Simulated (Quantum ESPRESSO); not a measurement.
# 1T-SnSSe, 1 layer: a series in biaxial strain, part 2 of 9

What law, if any, do the results for 1T-SnSSe, 1 layer follow against biaxial strain?

Quantum ESPRESSO 7.5; plane-wave DFT, PBE, GBRV ultrasoft pseudopotentials.

So far. Step 2 (Variable-cell relaxation of the reference):  The last row is no step: it is a fresh SCF in the final cell with a new plane-wave basis, +5 meV from the row before.

### Step 3. Relaxing the ions, -4 %

m0.relax.in

```
&control
  prefix = 'm0.relax'
  outdir = './out'
  pseudo_dir = './pseudo'
  nstep = 40
  forc_conv_thr = 0.0003
  calculation = 'relax'
  tstress = .true.
/
&system
  ibrav = 0
  nat = 3
  ntyp = 3
  ecutwfc = 50
  ecutrho = 250
  occupations = 'smearing'
  smearing = 'fd'
  degauss = 0.002
/
&electrons
  conv_thr = 1e-09
  mixing_beta = 0.4
  electron_maxstep = 120
  mixing_mode = 'plain'
/
&ions
/
ATOMIC_SPECIES
  Se  78.9710  se_pbe_v1.uspp.F.UPF
  Sn  118.7100  sn_pbe_v1.4.uspp.F.UPF
  S   32.0600  s_pbe_v1.4.uspp.F.UPF
CELL_PARAMETERS angstrom
  3.61141231776000 0.00000000000000 0.00000000000000
  -1.80570615840000 3.12757481088000 0.00000000000000
  0.00000000000000 0.00000000000000 17.04787102000000
ATOMIC_POSITIONS crystal
  Se  0.666666666700 0.333333333300 0.410376054200
  Sn  0.000000000000 0.000000000000 0.505617380500
  S   0.333333333300 0.666666666700 0.591603309700
K_POINTS automatic
  12 12 1 0 0 0
```

Run with:

```sh
$ OMP_NUM_THREADS=1 mpirun -n 4 pw.x -nk 4 -in m0.relax.in > m0.relax.out
```

Output:

```text
[banner, memory and clock lines left out]
Program PWSCF v.7.5 starts
[citation notice left out]

[...]
Message from routine setup:
[...]
bravais-lattice index     =            0
     lattice parameter (alat)  =       6.8246  a.u.
     unit-cell volume          =    1299.4259 (a.u.)^3
     number of atoms/cell      =            3
     number of atomic types    =            3
     number of electrons       =        26.00
     number of Kohn-Sham states=           17
     kinetic-energy cutoff     =      50.0000  Ry
     charge density cutoff     =     250.0000  Ry
     scf convergence threshold =      1.0E-09
     mixing beta               =       0.4000
     number of iterations used =            8  plain     mixing
     energy convergence thresh.=      1.0E-04
     force convergence thresh. =      3.0E-04
     Exchange-correlation=  SLA  PW   PBX  PBC
                           (   1   4   3   4   0   0   0)
     nstep                     =           40

[...]
PseudoPot. # 1 for Se read from file:
     ./pseudo/se_pbe_v1.uspp.F.UPF
     Pseudo is Ultrasoft + core correction, Zval =  6.0
     Generated by new atomic code, or converted to UPF format
     Using radial grid of  877 points,  6 beta functions with:
                l(1) =   0
                l(2) =   0
                l(3) =   1
                l(4) =   1
                l(5) =   2
                l(6) =   2
     Q(r) pseudized with  8 coefficients,  rinner =    1.300   1.300   1.300
                                                       1.300   1.300

     PseudoPot. # 2 for Sn read from file:
     ./pseudo/sn_pbe_v1.4.uspp.F.UPF
     Pseudo is Ultrasoft + core correction, Zval = 14.0
     Generated by new atomic code, or converted to UPF format
     Using radial grid of  891 points,  6 beta functions with:
                l(1) =   0
                l(2) =   0
                l(3) =   1
                l(4) =   1
                l(5) =   2
                l(6) =   2
     Q(r) pseudized with  8 coefficients,  rinner =    1.350   1.350   1.350
                                                       1.350   1.350

     PseudoPot. # 3 for S  read from file:
     ./pseudo/s_pbe_v1.4.uspp.F.UPF
     Pseudo is Ultrasoft + core correction, Zval =  6.0
     Generated by new atomic code, or converted to UPF format
     Using radial grid of  907 points,  6 beta functions with:
                l(1) =   0
                l(2) =   0
                l(3) =   1
                l(4) =   1
                l(5) =   2
                l(6) =   2
     Q(r) pseudized with  8 coefficients,  rinner =    1.300   1.300   1.300
                                                       1.300   1.300

     atomic species   valence    mass     pseudopotential
     Se                6.00    78.97100     Se( 1.00)
     Sn               14.00   118.71000     Sn( 1.00)
     S                 6.00    32.06000     S ( 1.00)

      6 Sym. Ops. (no inversion) found

[...]
number of k points=    19  Fermi-Dirac smearing, width (Ry)=  0.0020
[...]
Dense  grid:    86671 G-vectors     FFT dimensions: (  36,  36, 180)

     Smooth grid:    62161 G-vectors     FFT dimensions: (  32,  32, 150)

     Check: negative core charge=   -0.000001

     Initial potential from superposition of free atoms

     starting charge      24.9998, renormalised to      26.0000

     negative rho (up, down):  1.447E-04 0.000E+00
     Starting wfcs are   17 randomized atomic wfcs

     per-process dynamical memory:    70.9 Mb

     Self-consistent Calculation

     iteration #  1     ecut=    50.00 Ry     beta= 0.40
     Davidson diagonalization with overlap
     ethr =  1.00E-02,  avg # of iterations =  3.0

     negative rho (up, down):  6.920E-05 0.000E+00

     total energy              =    -226.92255092 Ry
     estimated scf accuracy    <       0.47958779 Ry

     iteration #  2     ecut=    50.00 Ry     beta= 0.40
[...]
negative rho (up, down):  1.157E-04 0.000E+00

[...]
total energy              =    -226.99266077 Ry
     estimated scf accuracy    <       0.07586345 Ry

     iteration #  3     ecut=    50.00 Ry     beta= 0.40
[...]
negative rho (up, down):  1.555E-04 0.000E+00

[...]
total energy              =    -227.00281304 Ry
     estimated scf accuracy    <       0.01935263 Ry

     iteration #  4     ecut=    50.00 Ry     beta= 0.40
[...]
negative rho (up, down):  1.794E-04 0.000E+00

[...]
total energy              =    -227.00571871 Ry
     estimated scf accuracy    <       0.01828680 Ry

     iteration #  5     ecut=    50.00 Ry     beta= 0.40
[...]
negative rho (up, down):  2.149E-04 0.000E+00

[...]
total energy              =    -227.00770948 Ry
     estimated scf accuracy    <       0.00116087 Ry

     iteration #  6     ecut=    50.00 Ry     beta= 0.40
[...]
negative rho (up, down):  2.239E-04 0.000E+00

[...]
total energy              =    -227.00782116 Ry
     estimated scf accuracy    <       0.00017897 Ry

[...]
iteration # 10     ecut=    50.00 Ry     beta= 0.40
[...]
negative rho (up, down):  2.321E-04 0.000E+00

[...]
total energy              =    -227.00788184 Ry
     estimated scf accuracy    <       0.00000011 Ry

     iteration # 11     ecut=    50.00 Ry     beta= 0.40
[...]
negative rho (up, down):  2.325E-04 0.000E+00

[...]
total energy              =    -227.00788194 Ry
     estimated scf accuracy    <       0.00000006 Ry

     iteration # 12     ecut=    50.00 Ry     beta= 0.40
[...]
negative rho (up, down):  2.328E-04 0.000E+00

[...]
total energy              =    -227.00788194 Ry
     estimated scf accuracy    <          7.5E-09 Ry

     iteration # 13     ecut=    50.00 Ry     beta= 0.40
[...]
negative rho (up, down):  2.332E-04 0.000E+00

[...]
End of self-consistent calculation

          k = 0.0000 0.0000 0.0000 (  7795 PWs)   bands (ev):

   -22.4960 -22.4960 -22.4369 -22.4122 -22.4122 -15.4451 -13.7587  -6.9984
    -2.7982  -2.0970  -2.0970  -1.0104  -1.0104   0.9985   2.4667   3.9358
     3.9358

          k = 0.0000 0.0962 0.0000 (  7815 PWs)   bands (ev):

   -22.5002 -22.4910 -22.4333 -22.4163 -22.4126 -15.3634 -13.6937  -6.9920
    -2.7691  -2.6305  -2.2590  -1.5454  -1.0460   1.3448   2.9272   3.6830
     4.1217

[...]
the Fermi energy is    -0.5959 ev

!    total energy              =    -227.00788195 Ry
     estimated scf accuracy    <          1.9E-10 Ry
     smearing contrib. (-TS)   =      -0.00000000 Ry
     internal energy E=F+TS    =    -227.00788194 Ry

     The total energy is F=E-TS. E is the sum of the following terms:
     one-electron contribution =    -708.88532195 Ry
     hartree contribution      =     361.91964452 Ry
     xc contribution           =     -81.32716314 Ry
     ewald contribution        =     201.28495863 Ry

     convergence has been achieved in  13 iterations

     negative rho (up, down):  2.332E-04 0.000E+00

     Forces acting on atoms (cartesian axes, Ry/au):

     atom    1 type  1   force =     0.00000000    0.00000000   -0.02268738
     atom    2 type  2   force =     0.00000000   -0.00000000    0.00036267
     atom    3 type  3   force =     0.00000000   -0.00000000    0.02232470

     Total force =     0.031831     Total SCF correction =     0.000032

     Computing stress (Cartesian axis) and pressure

     negative rho (up, down):  2.332E-04 0.000E+00
          total   stress  (Ry/bohr**3)                   (kbar)     P=       23.66
   0.00020197  -0.00000000   0.00000000           29.71       -0.00        0.00
  -0.00000000   0.00020197   0.00000000           -0.00       29.71        0.00
   0.00000000  -0.00000000   0.00007849            0.00       -0.00       11.55

     BFGS Geometry Optimization
     Energy error            =      1.0E-03 Ry
     Gradient error          =      2.3E-02 Ry/Bohr

     number of scf cycles    =   1
     number of bfgs steps    =   0

     energy             new  =    -227.0078819452 Ry

     new trust radius        =       0.0226873769 bohr
     new conv_thr            =       0.0000000010 Ry

ATOMIC_POSITIONS (crystal)
Se               0.6666666667        0.3333333333        0.4096718230
Sn              -0.0000000000       -0.0000000000        0.5056286381
S                0.3333333333        0.6666666667        0.5922962833

[...]
NEW-OLD atomic charge density approx. for the potential

     Check: negative core charge=   -0.000001

     negative rho (up, down):  2.331E-04 0.000E+00

     per-process dynamical memory:    77.3 Mb

[...]
!    total energy              =    -227.00876813 Ry
[...]
Total force =     0.023879     Total SCF correction =     0.000005
[...]
number of bfgs steps    =   1
[...]
energy             new  =    -227.0087681267 Ry
[...]
new trust radius        =       0.0249561146 bohr
[...]
!    total energy              =    -227.00945754 Ry
[...]
Total force =     0.015262     Total SCF correction =     0.000004
[...]
number of bfgs steps    =   2
[...]
energy             new  =    -227.0094575415 Ry
[...]
new trust radius        =       0.0374341719 bohr
[...]
!    total energy              =    -227.00993069 Ry
[...]
Total force =     0.002720     Total SCF correction =     0.000026
[...]
number of bfgs steps    =   3
[...]
energy             new  =    -227.0099306880 Ry
[...]
new trust radius        =       0.0081316566 bohr
[...]
Self-consistent Calculation

     iteration #  1     ecut=    50.00 Ry     beta= 0.40
     Davidson diagonalization with overlap
     ethr =  1.00E-06,  avg # of iterations =  3.5

     Threshold (ethr) on eigenvalues was too large:
     Diagonalizing with lowered threshold

     Davidson diagonalization with overlap
     ethr =  1.16E-08,  avg # of iterations =  6.4

     negative rho (up, down):  2.329E-04 0.000E+00

     total energy              =    -227.00994630 Ry
     estimated scf accuracy    <       0.00000295 Ry

[...]
iteration #  8     ecut=    50.00 Ry     beta= 0.40
[...]
negative rho (up, down):  2.333E-04 0.000E+00

[...]
End of self-consistent calculation

          k = 0.0000 0.0000 0.0000 (  7795 PWs)   bands (ev):

   -22.4553 -22.4553 -22.3952 -22.3717 -22.3717 -15.2278 -13.6917  -7.1181
    -2.8899  -1.9402  -1.9402  -0.8735  -0.8735   0.9309   2.5859   4.0232
     4.0232

          k = 0.0000 0.0962 0.0000 (  7815 PWs)   bands (ev):

   -22.4587 -22.4502 -22.3918 -22.3761 -22.3725 -15.1474 -13.6280  -7.1053
    -2.8481  -2.4727  -2.0895  -1.4190  -0.9218   1.2653   3.0329   3.7280
     4.1904

[...]
the Fermi energy is    -0.5630 ev

!    total energy              =    -227.00994659 Ry
     estimated scf accuracy    <          8.9E-12 Ry
     smearing contrib. (-TS)   =      -0.00000002 Ry
     internal energy E=F+TS    =    -227.00994657 Ry

     The total energy is F=E-TS. E is the sum of the following terms:
     one-electron contribution =    -699.59337555 Ry
     hartree contribution      =     357.30716908 Ry
     xc contribution           =     -81.27125454 Ry
     ewald contribution        =     196.54751444 Ry

     convergence has been achieved in   8 iterations

     negative rho (up, down):  2.333E-04 0.000E+00

     Forces acting on atoms (cartesian axes, Ry/au):

     atom    1 type  1   force =     0.00000000   -0.00000000   -0.00004370
     atom    2 type  2   force =     0.00000000    0.00000000    0.00000476
     atom    3 type  3   force =     0.00000000    0.00000000    0.00003894

     Total force =     0.000059     Total SCF correction =     0.000007
     SCF correction compared to forces is large: reduce conv_thr to get better values

     Computing stress (Cartesian axis) and pressure

     negative rho (up, down):  2.333E-04 0.000E+00
          total   stress  (Ry/bohr**3)                   (kbar)     P=       14.69
   0.00016103  -0.00000000   0.00000000           23.69       -0.00        0.00
  -0.00000000   0.00016103   0.00000000           -0.00       23.69        0.00
   0.00000000   0.00000000  -0.00002242            0.00        0.00       -3.30

     Energy error            =      1.6E-05 Ry
     Gradient error          =      4.4E-05 Ry/Bohr

     bfgs converged in   5 scf cycles and   4 bfgs steps
     (criteria: energy <  1.0E-04 Ry, force <  3.0E-04 Ry/Bohr)

     End of BFGS Geometry Optimization

     Final energy             =    -227.0099465926 Ry

     File ./out/m0.relax.bfgs deleted, as requested
Begin final coordinates

ATOMIC_POSITIONS (crystal)
Se               0.6666666667        0.3333333333        0.4074885944
Sn              -0.0000000000       -0.0000000000        0.5056245068
S                0.3333333333        0.6666666667        0.5944836432
End final coordinates

[...]
```

It took 2.6 min on 4 MPI ranks of Arm Neoverse N1, shared host; peak memory 0.66 GiB; 11 min of CPU time.

Step by step:

```tsv
step	energy less that of the first step (eV)	largest force (eV/Å)
1	0.0000	0.5833
2	-0.0121	0.4346
3	-0.0214	0.2783
4	-0.0279	0.0499
5	-0.0281	0.0011
```

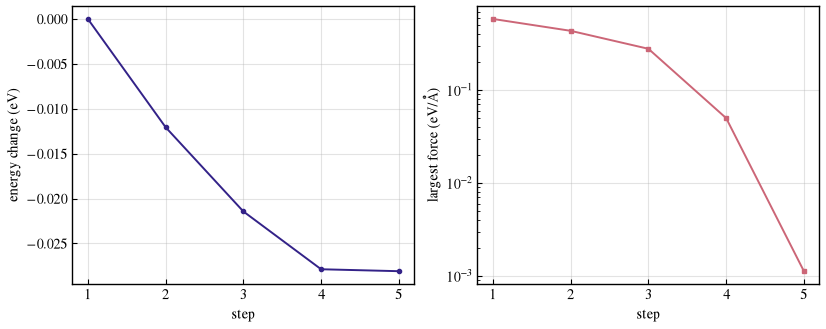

Energy and largest force along the relaxation.

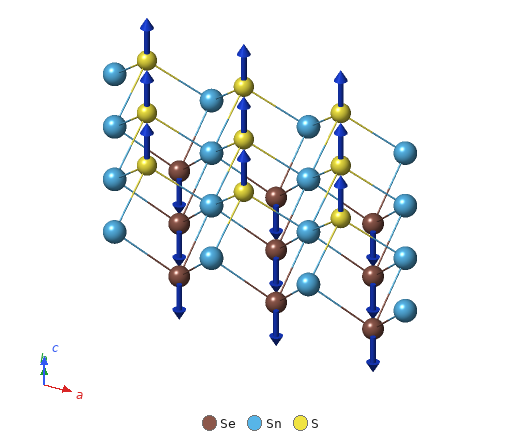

Displacements in the relaxation, exaggerated; the longest in the cell stands for 0.05 Å. 3×3×1 cells are drawn. Some periodic images of atoms are drawn too.

The atoms that moved most (Å):

```tsv
atom	dx	dy	dz	length
Se1	0.000	0.000	-0.049	0.049
S3	0.000	0.000	0.049	0.049
```

Final coordinates:

```
CELL_PARAMETERS angstrom
3.61141 0.00000 0.00000
-1.80571 3.12757 0.00000
0.00000 0.00000 17.04787
ATOMIC_POSITIONS crystal
Se 0.66667 0.33333 0.40749
Sn 0.00000 0.00000 0.50562
S 0.33333 0.66667 0.59448
```

The relaxation lowers the energy by 9 meV an atom.

This step gave:

* free energy: -3088.6277 eV
* Fermi energy: -0.563 eV

(Part 2 of 9 ends here.)

[Logs are printed without paths, hosts, clocks, repeated set-up lines and the standing remarks that a program may print on its own settings, such as how far it seeks lower states.]

[Hosts, paths, dates, database ids (printed as entryN), source tags and the programs' standing remarks are cut or masked in the printed files.]

[Maps of the electrostatic potential energy from the unnamed code leave out the sawtooth potential of an applied field or a dipole correction, so their vacuum need not be flat; planar profiles and work functions include it.]
